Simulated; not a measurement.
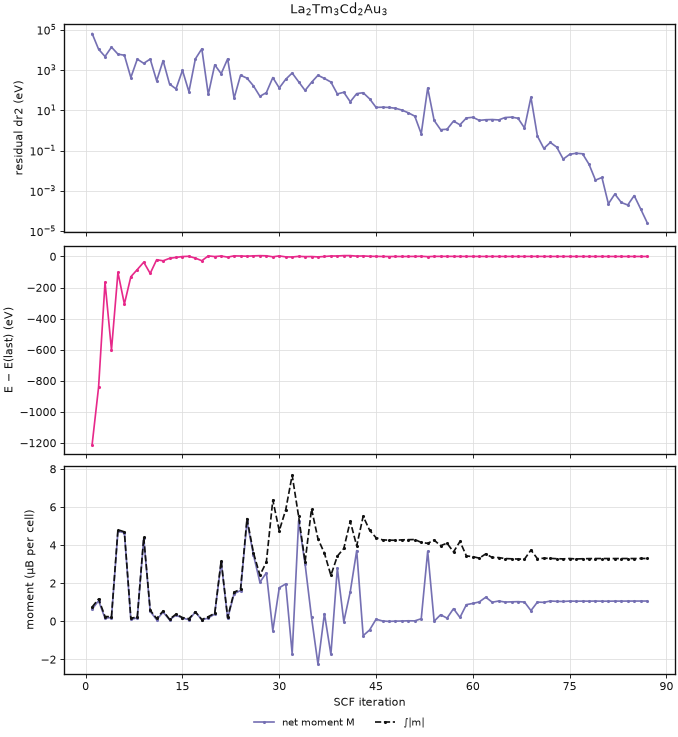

The plot shows the SCF iterations of a calculation: density residual dr2, Harris–Foulkes energy less its last value, magnetic moments. dr2 is the charge part; the magnetisation has a residual of its own.

The run: La$_{2}$Tm$_{3}$Cd$_{2}$Au$_{3}$ (interface cell, 10 atoms in the cell), by DFT, PBE+U, PAW, plane waves, scalar-relativistic; cutoff 420 eV, 5×5×1 k-mesh, Fermi–Dirac smearing of 0.1 eV, collinear spins, U = 5.4 eV on Tm f.
Setting under test: default SCF settings.

Did the calculation converge?

It did not finish: the time limit cut it off after 87 iterations. The residual is still falling at the last step (down to 2.7 × 10⁻⁵). The program keeps the magnetisation out of the quasi-Newton mixer until iteration 11 and then restarts the mixer with it.

What is the residual at the start and at the end?

It starts near 6 × 10⁴ and ends near 3 × 10⁻⁵ eV.

How do the moments develop?

The net moment goes from 0.6 to 1.1 μB per cell, with excursions between −2.3 and 5.3 on the way, though in an unconverged run this needn't be final.

Timing: the run behind this (10 atoms in its input) was stopped at its time limit after 12 min of wall time on 2 threads of Arm Neoverse V2, with a peak memory of 1.2 GiB. The host was shared, so the time is rough. The program was a development build.
